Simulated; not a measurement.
# BeH2: a closer look at a trial structure

The task, for BeH2: see whether it has a gap, which orbitals make up the states near it and how charge is shared, locate the band edges and the effective masses and see how the gap depends on the functional.

Method: DFT PBE, scalar-relativistic, plane waves, PAW, unless a step names another level.

1 further run of the same task is left out (set aside as unsound or not needed).

**1. The system as given**

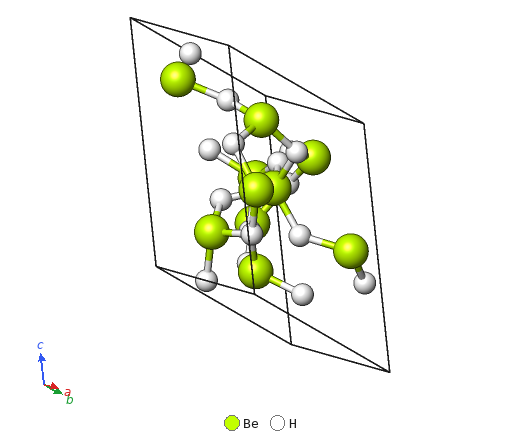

The starting structure, seen slightly off an axis (beryllium green, hydrogen white).

Coordinates:

```
CELL_PARAMETERS angstrom
-4.02770 4.02770 3.40170
4.02770 -4.02770 3.40170
4.02770 4.02770 -3.40170
ATOMIC_POSITIONS crystal
Be 0.99602 0.79660 0.42277
Be 0.37383 0.57324 0.57723
Be 0.84948 0.30969 0.78074
Be 0.52895 0.06874 0.21926
Be 0.42676 0.00398 0.80058
Be 0.20340 0.62617 0.19942
Be 0.69031 0.47105 0.53979
Be 0.93126 0.15052 0.46021
H 0.19429 0.95892 0.65488
H 0.04108 0.69597 0.23538
H 0.76810 0.57924 0.39177
H 0.92188 0.93532 0.33000
H 0.46059 0.80571 0.76462
H 0.30403 0.53941 0.34512
H 0.60532 0.59188 0.67000
H 0.18748 0.37634 0.60823
H 0.62366 0.23190 0.81114
H 0.06468 0.39468 0.98657
H 0.90615 0.51948 0.72399
H 0.81784 0.09385 0.61333
H 0.40812 0.07812 0.01343
H 0.42076 0.81252 0.18886
H 0.48052 0.20451 0.38667
H 0.79549 0.18216 0.27601
```

The cell was relaxed beforehand at this level, from a generated guess; it is a trial structure. At a tolerance of 0.02 Å it has space group I-4 (No. 82); it has 9.20 Å³/atom, an uncorrected energy of -0.04 eV/atom over the elements.

**2. Static run: bands, density of states and charges**

Contents of input.yaml:

```yaml
crystal:
  lattice:
    - [-4.0277034301, 4.0277034301, 3.4017006195]
    - [4.0277034301, -4.0277034301, 3.4017006195]
    - [4.0277034301, 4.0277034301, -3.4017006195]
  atoms:
    - { symbol: Be, position: [0.9960169204, 0.7966004474, 0.4227724947] }
    - { symbol: Be, position: [0.3738279526, 0.5732444257, 0.5772275053] }
    - { symbol: Be, position: [0.8494832092, 0.3096884815, 0.7807388309] }
    - { symbol: Be, position: [0.5289496506, 0.0687443783, 0.2192611691] }
    - { symbol: Be, position: [0.4267555743, 0.0039830796, 0.8005835269] }
    - { symbol: Be, position: [0.2033995526, 0.6261720474, 0.1994164731] }
    - { symbol: Be, position: [0.6903115185, 0.4710503494, 0.5397947277] }
    - { symbol: Be, position: [0.9312556217, 0.1505167908, 0.4602052723] }
    - { symbol: H, position: [0.1942930201, 0.9589164272, 0.6548831552] }
    - { symbol: H, position: [0.0410835728, 0.6959667281, 0.2353765929] }
    - { symbol: H, position: [0.7681037779, 0.5792434136, 0.3917656942] }
    - { symbol: H, position: [0.9218807891, 0.9353151388, 0.3299962972] }
    - { symbol: H, position: [0.4605901351, 0.8057069799, 0.7646234071] }
    - { symbol: H, position: [0.3040332719, 0.5394098649, 0.3451168448] }
    - { symbol: H, position: [0.6053188415, 0.5918844918, 0.6700037028] }
    - { symbol: H, position: [0.1874777195, 0.3763380838, 0.6082343058] }
    - { symbol: H, position: [0.6236619162, 0.2318962221, 0.8111396357] }
    - { symbol: H, position: [0.0646848612, 0.3946811585, 0.9865656503] }
    - { symbol: H, position: [0.9061506968, 0.5194803377, 0.723993911] }
    - { symbol: H, position: [0.8178432142, 0.0938493032, 0.6133296409] }
    - { symbol: H, position: [0.4081155082, 0.0781192109, 0.0134343497] }
    - { symbol: H, position: [0.4207565864, 0.8125222805, 0.1888603643] }
    - { symbol: H, position: [0.4805196623, 0.2045135733, 0.3866703591] }
    - { symbol: H, position: [0.7954864267, 0.1821567858, 0.276006089] }
basis:
  ecutwfc: 420
kpoints:
  mp_grid: { grid: [6, 6, 6] }
  band_path:
    path:
      - [[0.0, 0.0, 0.0], [0.0, 0.0, 0.5], [-0.5, 0.5, 0.5], [0.0, 0.0, 0.0], [0.42832705, 0.42832705, -0.42832705]]
      - [[-0.42832705, 0.57167295, 0.42832705], [-0.5, 0.5, 0.5]]
      - [[0.0, 0.0, 0.5], [0.25, 0.25, 0.25], [0.0, 0.5, 0.0], [0.0, 0.0, 0.0]]
    npoints: 10
hamiltonian:
  xc: pbe
scf:
  occupations: { method: gaussian, width: 0.02 }
  n_extra_bands: 60
output:
  forces: true
  stress: true
  eigenvalues: true
  populations: true
  dos: { projected: true, de: 0.02, nscf_kmesh: { grid: [9, 9, 9] } }
  bader: false
  write_density: true
  write_potential: true
  elf: true
  volumetric_format: npy
```

On the command line:

```console
$ dft run input.yaml --threads 1 --pin off --max-ram 2560MiB --backend cpu --events-out ev --progress --plain --runs-dir out
```

The log of the run:

```text
Warning: RAYON_NUM_THREADS=1 ignored (pool sized by the plan → 1); use --threads N
scf.n_extra_bands = 60 over 16 filled bands (N_el = 32.0): the run solves 76 bands
Engine: dft, aarch64-unknown-linux-gnu
Pseudopotentials: kind: paw
Pseudopotential: Be, paw, valence charge 2, recommended cutoff 420 eV (normal), Be.paw
Pseudopotential: H, paw, valence charge 1, recommended cutoff 420 eV (normal), H.paw
Functional definition: PBE
  parameter kappa = 0.804
  parameter beta = 0.06672455060314922
  exchange = pbe_x(kappa = kappa, mu = beta*pi^2/3)
  correlation = pbe_c(beta = beta)
Crystal: 24 atoms, lattice volume = 220.735 Å³
Basis set: ecut = 420 eV, 4311 PW (Γ), exchange–correlation on 90×90×90 points (8 copies of the dense FFT grid, shifted against one another)
Bands: 76, of which v1, the nominal top of the filled ones, is band 16 counted from 1 (15 counted from 0)
Symmetry: 4 space group operations
Space group: I-4 (ITA 82), of the structure as read, at distance tolerance 6.0e-5 Å
k-points: 36 of 216 (time reversal used)
Non-local potential: Be, projectors of the file, l = 0: 2, l = 1: 2, l = 2: 1
Non-local potential: H, projectors of the file, l = 0: 2, l = 1: 1
PAW form: soft (Blöchl's): semilocal exchange-correlation on the pseudo side does not see the compensation charge
PAW one-centre angular grid: Be, 110 points (default); XC on 64 Gauss nodes
PAW one-centre angular grid: H, 110 points (default); XC on 64 Gauss nodes
Initial density: superposition of atomic densities (neutral atoms: chi_scale 0, normalization atom), corrected by the library's trained network
Initial wavefunctions: pseudopotential atomic-orbital guess
Functional: x = pbe(κ = 0.804, μ = 0.2195149727645171), c = pbe(β = 0.06672455060314922)
SCF iter   1: F=—  HF=-997.106524 eV  |F-HF|=—  |Δ(HF+E_count)|=         —  Δρ=2.97e-3  dr2=5.29e-2  ethr=1.77e-3  ⟨swp⟩=6.4  Hψ=13984  notcnv=0  defer=675
preconditioner: auto → Resta (q_TF=auto, 1.977 Å⁻¹)  ε∞=1.7  [insulator: Δε(μ)=5.938 eV  Ē_g=17.006 eV  σ=0.020 eV  W_gap=1.00  n_scr=34 (ndim 8)  ℏωp=14.1 eV  f_vac=0.094  D(μ)=0.00/eV (n_scr^D=0)  ε∞_Penn≈1.7  vacuum switching on, ρ_ref=2.1e-2 e/Å³]
SCF iter   2: F=—  HF=-997.101645 eV  |F-HF|=—  |Δ(HF+E_count)|=   4.88e-3  Δρ=1.60e-3  dr2=1.00e-2  ethr=1.65e-4  ⟨swp⟩=2.0  Hψ=3414  notcnv=0  defer=1913
SCF iter   3: F=—  HF=-997.101314 eV  |F-HF|=—  |Δ(HF+E_count)|=   3.31e-4  Δρ=3.64e-4  dr2=3.07e-4  ethr=3.13e-5  ⟨swp⟩=2.8  Hψ=1601  notcnv=0  defer=1913
SCF iter   4: F=—  HF=-997.101464 eV  |F-HF|=—  |Δ(HF+E_count)|=   1.50e-4  Δρ=6.58e-5  dr2=8.69e-6  ethr=9.60e-7  ⟨swp⟩=2.3  Hψ=1426  notcnv=0  defer=1913
SCF iter   5: F=—  HF=-997.101466 eV  |F-HF|=—  |Δ(HF+E_count)|=   2.03e-6  Δρ=1.08e-5  dr2=3.09e-7  ethr=2.71e-8  ⟨swp⟩=2.1  Hψ=1432  notcnv=0  defer=1913
SCF iter   6: F=-997.101466 eV  HF=-997.101466 eV  |F-HF|=1.61e-8  |Δ(HF+E_count)|=   1.88e-7  Δρ=2.18e-6  dr2=6.26e-9  ethr=3.13e-10  ⟨swp⟩=15.7  Hψ=19669  notcnv=0
SCF 1 converged in 6 iterations: F = -997.101466 eV  dr2 = 6.26e-9
NSCF: frozen V_eff on 83 k-points
NSCF: frozen V_eff on 105 k-points
SCF converged after 6 iterations
Free energy (F): -997.101466 eV
Harris-Foulkes:  -997.101466 eV  (|F-HF|=1.61e-8)
Internal energy: -997.101466 eV  (E = F + TS)
E sigma→0 (E₀):  -997.101466 eV
Fermi energy:    0.363895 eV
--- Per-component energies (eV) ---
  E_band       = -149.253000
  E_kinetic    = 381.266690
  E_local      = -518.127733  (includes V_loc(G=0)·N_el)
  E_nonlocal   = 62.940263
  E_hartree    = 147.038784
  E_xc         = -298.327206
  E_vxc        = -346.592551  (∫ρ·V_xc dr)
  E_paw        = -485.660413  (= ΣΔE_a)
  E_vpaw       = -22.795543  (= ΣTr[D̂ρ^β])
  E_aug_tail   = -0.021713  (compensation charges beyond the density's cutoff)
  E_ewald      = -286.210138
  E_smearing   = -0.000000  (= −TS)
  E_closure    = -0.000000  (closes the sum)
  Σ components = -997.101466   (vs F -997.101466, Δ=0.00e0)
--- Forces (eV/Å), atoms counted from 1 ---
  atom   1  Be     0.00198421     0.00118703    -0.00059760
  atom   2  Be    -0.00198421    -0.00118703    -0.00059760
  atom   3  Be    -0.00273206    -0.00229116     0.00001924
  atom   4  Be     0.00273206     0.00229116     0.00001924
  atom   5  Be    -0.00118703     0.00198421     0.00059760
  atom   6  Be     0.00118703    -0.00198421     0.00059760
  atom   7  Be    -0.00229116     0.00273206    -0.00001924
  atom   8  Be     0.00229116    -0.00273206    -0.00001924
  atom   9  H      0.00042049     0.00006803     0.00104421
  atom  10  H      0.00006803    -0.00042049    -0.00104421
  atom  11  H      0.00058764    -0.00232095    -0.00293968
  atom  12  H     -0.00587455    -0.00073014     0.00140042
  atom  13  H     -0.00006803     0.00042049    -0.00104421
  atom  14  H     -0.00042049    -0.00006803     0.00104421
  atom  15  H      0.00587455     0.00073014     0.00140042
  atom  16  H     -0.00058764     0.00232095    -0.00293968
  atom  17  H      0.00232095     0.00058764     0.00293968
  atom  18  H     -0.00073014     0.00587455    -0.00140042
  atom  19  H     -0.00053999    -0.00042989     0.00006302
  atom  20  H      0.00042989    -0.00053999    -0.00006302
  atom  21  H      0.00073014    -0.00587455    -0.00140042
  atom  22  H     -0.00232095    -0.00058764     0.00293968
  atom  23  H     -0.00042989     0.00053999    -0.00006302
  atom  24  H      0.00053999     0.00042989     0.00006302
  max |Σ_I F_I| component: 3.45e-17 eV/Å
--- Stress (GPa, compression-positive) ---
        0.009934      -0.000023      -0.000000
        0.000023       0.009934      -0.000000
       -0.000000      -0.000000       0.002317
  P = ⅓ Tr σ = 0.0074 GPa (0.074 kbar)
--- Band table (eV; the first three rows and the last of 36) ---
  k-point 0: bands = ["-8.6588", "-5.9610", "-5.9168", "-5.9168", "-5.7711", "-5.5618", "-5.5618", "-4.2811", "-4.0608", "-4.0551", "-4.0551", "-3.8144", "-3.4979", "-2.6687", "-2.6459", "-2.6459", "3.3531", "4.3872", "4.4953", "4.4953", "4.5107", "5.0352", "6.0951", "6.2235", "6.2874", "6.4413", "6.4413", "6.9229", "6.9229", "7.6223", "7.6223", "7.8264", "7.9638", "8.0868", "8.0868", "8.6552", "9.1852", "9.7468", "9.9930", "10.1750", "10.7240", "10.7240", "11.4272", "12.3831", "12.3831", "12.5100", "13.2217", "13.3433", "13.3433", "13.4981", "13.6409", "13.6409", "13.7263", "14.4338", "14.9751", "14.9751", "15.1113", "15.5012", "15.8280", "16.1375", "16.1375", "16.8455", "17.5719", "17.5719", "17.8396", "17.9227", "18.6609", "18.6609", "18.7720", "19.0518", "19.3828", "19.8972", "20.2697", "20.2697", "20.4552", "20.9749"]
  k-point 1: bands = ["-8.5813", "-6.4283", "-6.2422", "-5.7883", "-5.7306", "-5.4164", "-5.2061", "-4.3114", "-4.0951", "-3.9588", "-3.8416", "-3.6634", "-3.6088", "-2.7707", "-2.7502", "-2.6254", "3.4708", "4.1717", "4.3911", "4.5379", "4.5807", "5.2664", "5.8385", "6.0079", "6.2194", "6.4909", "6.6218", "6.7764", "6.9731", "7.1475", "7.5517", "7.8152", "7.9887", "8.1235", "8.5972", "8.6606", "9.2064", "9.7822", "9.9854", "10.3545", "10.6966", "10.9583", "11.6754", "11.8205", "12.1446", "12.3247", "12.8655", "12.9955", "13.2937", "13.5526", "13.6298", "14.0217", "14.2809", "14.4851", "14.6473", "14.7486", "15.3192", "15.9471", "16.0370", "16.5137", "16.6676", "17.1709", "17.3749", "17.4883", "17.6834", "18.0343", "18.5192", "18.7679", "19.0392", "19.2875", "19.4482", "19.7255", "20.0143", "20.5812", "20.8954", "21.0357"]
  k-point 2: bands = ["-8.3744", "-7.0211", "-6.4736", "-5.8351", "-5.6278", "-5.3734", "-4.6638", "-4.2584", "-4.1302", "-3.9498", "-3.6584", "-3.5540", "-3.3628", "-3.0683", "-2.8549", "-2.6945", "3.7227", "3.8753", "4.3380", "4.5182", "4.9439", "5.2107", "5.5497", "5.7455", "6.0334", "6.4012", "6.4660", "6.5541", "6.9930", "7.1575", "7.4950", "7.9042", "8.0729", "8.3186", "8.4985", "8.6446", "9.3678", "10.1515", "10.4163", "10.4479", "10.7899", "10.8864", "11.5547", "11.5806", "11.8786", "12.1345", "12.4098", "12.7979", "12.9330", "13.3747", "13.8145", "13.9299", "14.5734", "14.8062", "15.0773", "15.2029", "15.7653", "15.8657", "16.2127", "16.6917", "17.0174", "17.2271", "17.5346", "17.6668", "17.9582", "18.3656", "18.5979", "19.1028", "19.2572", "19.4194", "19.7886", "20.0400", "20.2354", "20.4418", "20.6876", "20.8608"]
  k-point 35: bands = ["-7.6364", "-7.1571", "-7.1571", "-6.9071", "-5.5803", "-5.0703", "-4.3945", "-4.3945", "-4.1289", "-3.4273", "-3.3078", "-3.3078", "-3.1720", "-3.0282", "-2.8264", "-2.8264", "3.8719", "3.9306", "4.3353", "4.6882", "4.6882", "5.0888", "5.2522", "5.2522", "5.5899", "5.8917", "6.3369", "6.6492", "6.6492", "7.3204", "7.4160", "7.4160", "7.5066", "8.6451", "9.0141", "9.1172", "9.1172", "9.2290", "9.8154", "9.8154", "9.9833", "10.4105", "12.2772", "12.4428", "12.4428", "13.2575", "13.6384", "13.8470", "13.9360", "13.9360", "14.3279", "14.5970", "14.5970", "15.5560", "15.6144", "15.6144", "16.0352", "16.6618", "16.7358", "16.9475", "16.9475", "17.1760", "17.9231", "17.9231", "18.0537", "18.1528", "18.3854", "18.5875", "18.9632", "18.9632", "19.3295", "19.4032", "19.4032", "19.8312", "19.8852", "20.8385"]
--- Löwdin populations: 24 sites ---
  site symbol       q [e]
     0     Be      0.5237
     1     Be      0.5237
     2     Be      0.5469
     3     Be      0.5469
     4     Be      0.5237
     5     Be      0.5237
     6     Be      0.5469
     7     Be      0.5469
     8      H      1.6276
     9      H      1.6276
    10      H      1.6388
    11      H      1.6226
    12      H      1.6276
    13      H      1.6276
    14      H      1.6226
    15      H      1.6388
    16      H      1.6388
    17      H      1.6226
    18      H      1.5960
    19      H      1.5960
    20      H      1.6226
    21      H      1.6388
    22      H      1.5960
    23      H      1.5960
  spilling = 0.055534 (of n_electrons = 32.000000)
```

Run time: 5.7 min. Hardware: 1 thread of Arm Neoverse V2, shared host; peak memory 1.1 GiB.

Site by site:

| atom | Löwdin electrons |
| --- | --- |
| Be1 | 0.52 |
| Be2 | 0.52 |
| Be3 | 0.55 |
| Be4 | 0.55 |
| Be5 | 0.52 |
| Be6 | 0.52 |
| Be7 | 0.55 |
| Be8 | 0.55 |
| H9 | 1.63 |
| H10 | 1.63 |
| H11 | 1.64 |
| H12 | 1.62 |
| H13 | 1.63 |
| H14 | 1.63 |
| H15 | 1.62 |
| H16 | 1.64 |
| H17 | 1.64 |
| H18 | 1.62 |
| H19 | 1.60 |
| H20 | 1.60 |
| H21 | 1.62 |
| H22 | 1.64 |
| H23 | 1.60 |
| H24 | 1.60 |

The Löwdin counts miss 1.78 of the 32 electrons, which the atomic orbitals do not span, so they are no charges.

bands.tsv at the labelled points (eV, zero at the valence-band top; the bands nearest the gap):

| point | band 13 | band 14 | band 15 | band 16 | band 17 | band 18 | band 19 | band 20 |
| --- | --- | --- | --- | --- | --- | --- | --- | --- |
| Γ | -0.87 | -0.04 | -0.02 | -0.02 | 5.98 | 7.01 | 7.12 | 7.12 |
| X | -0.83 | -0.40 | -0.21 | -0.21 | 6.37 | 6.68 | 6.70 | 7.42 |
| M | -0.55 | -0.40 | -0.20 | -0.20 | 6.50 | 6.55 | 6.96 | 7.31 |
| Γ | -0.87 | -0.04 | -0.02 | -0.02 | 5.98 | 7.01 | 7.12 | 7.12 |
| Z | -0.57 | -0.38 | -0.19 | -0.19 | 6.29 | 6.76 | 7.07 | 7.23 |
| Z0 | -0.57 | -0.38 | -0.19 | -0.19 | 6.29 | 6.76 | 7.07 | 7.23 |
| M | -0.55 | -0.40 | -0.20 | -0.20 | 6.50 | 6.55 | 6.96 | 7.31 |
| X | -0.83 | -0.40 | -0.21 | -0.21 | 6.37 | 6.68 | 6.70 | 7.42 |
| P | -0.64 | -0.53 | -0.28 | -0.23 | 6.51 | 6.55 | 6.60 | 6.64 |
| N | -0.59 | -0.44 | -0.34 | -0.25 | 6.35 | 6.55 | 6.77 | 6.93 |
| Γ | -0.87 | -0.04 | -0.02 | -0.02 | 5.98 | 7.01 | 7.12 | 7.12 |

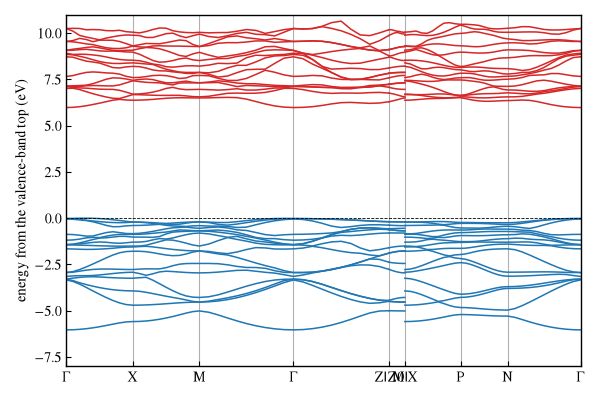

Bands along the path; filled bands blue, empty bands red.

States per cell in windows of 1 eV, from dos.tsv and pdos.tsv (zero at the valence-band top):

| from | to | total | Be 2s | H 1s |
| --- | --- | --- | --- | --- |
| -7 | -6 | 0.02 | 0.01 | 0.01 |
| -6 | -5 | 1.98 | 0.80 | 1.13 |
| -5 | -4 | 3.36 | 1.15 | 2.14 |
| -4 | -3 | 3.38 | 0.97 | 2.33 |
| -3 | -2 | 4.50 | 0.89 | 3.45 |
| -2 | -1 | 7.04 | 0.34 | 6.26 |
| -1 | 0 | 11.63 | 0.13 | 10.54 |
| 0 | 1 | 0.09 | 0.00 | 0.08 |
| 1 | 2 | 0.00 | 0.00 | 0.00 |
| 2 | 3 | 0.00 | 0.00 | 0.00 |
| 3 | 4 | 0.00 | 0.00 | 0.00 |
| 4 | 5 | 0.00 | 0.00 | 0.00 |
| 5 | 6 | 0.01 | 0.00 | 0.00 |
| 6 | 7 | 6.40 | 0.56 | 0.42 |
| 7 | 8 | 8.13 | 1.09 | 0.52 |
| 8 | 9 | 6.63 | 1.10 | 0.41 |
| 9 | 10 | 5.74 | 1.23 | 0.32 |

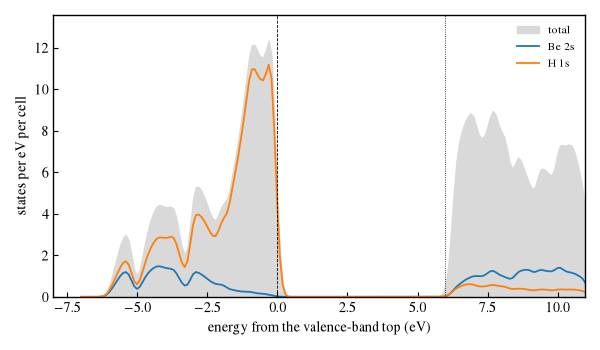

Total and projected density of states, smoothed over about 0.40 eV. The dotted line marks the lowest empty level found on the path.

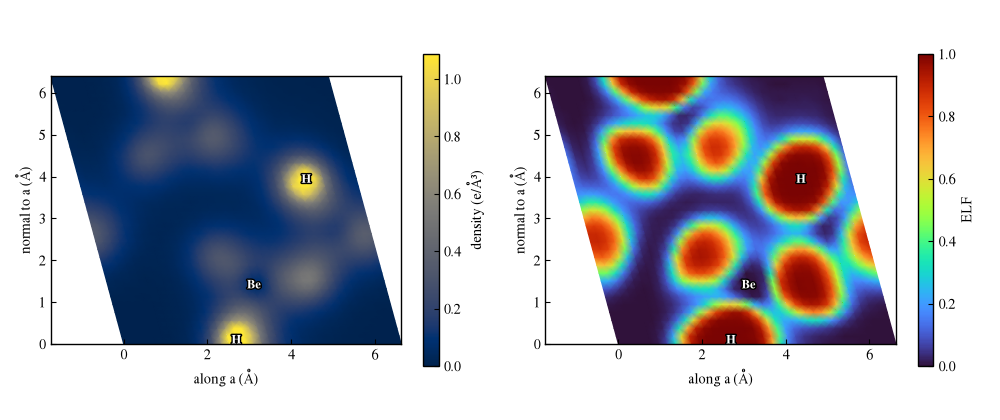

Density (left) and ELF (right) in a lattice plane of the grid's cell (edges 6.63 and 6.63 Å, at 0.078 of the third edge), which holds Be and H. Only atoms in the plane are labelled; the density scale stops at 1.09 e/Å³. Both are smooth fields of the valence electrons: close to the nuclei they are not physical.

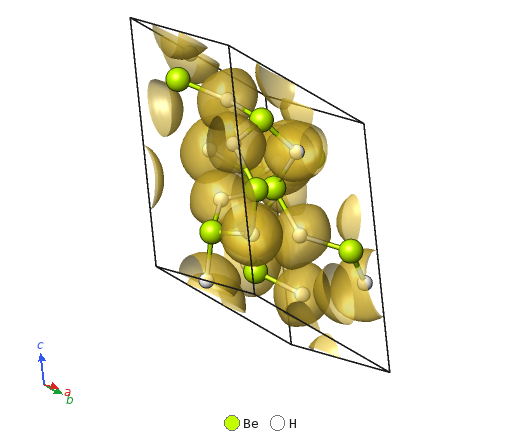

Surface of ELF = 0.85, drawn in one cell.

Maxima of ELF outside the ion cores: 1.00 at H.

**3. Band edges anywhere in the zone**

Changes to input.yaml since step 2:

```diff
@@ -15,3 +15,3 @@
     - { symbol: H, position: [0.1942930201, 0.9589164272, 0.6548831552] }
-    - { symbol: H, position: [0.0410835728, 0.6959667281, 0.2353765929] }
+    - { symbol: H, position: [0.0410835728, 0.695966728, 0.2353765929] }
     - { symbol: H, position: [0.7681037779, 0.5792434136, 0.3917656942] }
@@ -34,8 +34,3 @@
   mp_grid: { grid: [6, 6, 6] }
-  band_path:
-    path:
-      - [[0.0, 0.0, 0.0], [0.0, 0.0, 0.5], [-0.5, 0.5, 0.5], [0.0, 0.0, 0.0], [0.42832705, 0.42832705, -0.42832705]]
-      - [[-0.42832705, 0.57167295, 0.42832705], [-0.5, 0.5, 0.5]]
-      - [[0.0, 0.0, 0.5], [0.25, 0.25, 0.25], [0.0, 0.5, 0.0], [0.0, 0.0, 0.0]]
-    npoints: 10
+  band_path: { path: [VBM, CBM], npoints: 2 }
 hamiltonian:
@@ -44,13 +39,11 @@
   occupations: { method: gaussian, width: 0.02 }
-  n_extra_bands: 60
 output:
-  forces: true
-  stress: true
+  forces: false
+  stress: false
   eigenvalues: true
-  populations: true
-  dos: { projected: true, de: 0.02, nscf_kmesh: { grid: [9, 9, 9] } }
-  bader: false
-  write_density: true
-  write_potential: true
-  elf: true
-  volumetric_format: npy
+checkpoint:
+  read: start.run
+  write: ck
+  compress: false
+  write_wavefunctions: false
+  write_every: 100000
```

On the command line:

```console
$ dft run input.yaml --threads 1 --pin off --max-ram 2560MiB --backend cpu --events-out ev --progress --plain --runs-dir out
```

The log of the run, shortened:

```text
[...]
SCF converged after 2 iterations
Free energy (F): -997.101414 eV
[...]
E sigma→0 (E₀):  -997.101414 eV
Fermi energy:    0.363898 eV
[...]
--- Band table (eV; the first three rows and the last of 36) ---
[...]
```

Wall time 88 s (1 thread of Arm Neoverse V2, shared host); peak memory 0.5 GiB.

start.run is the saved state of the run that this one goes on from.

[end of part 1 of 3]
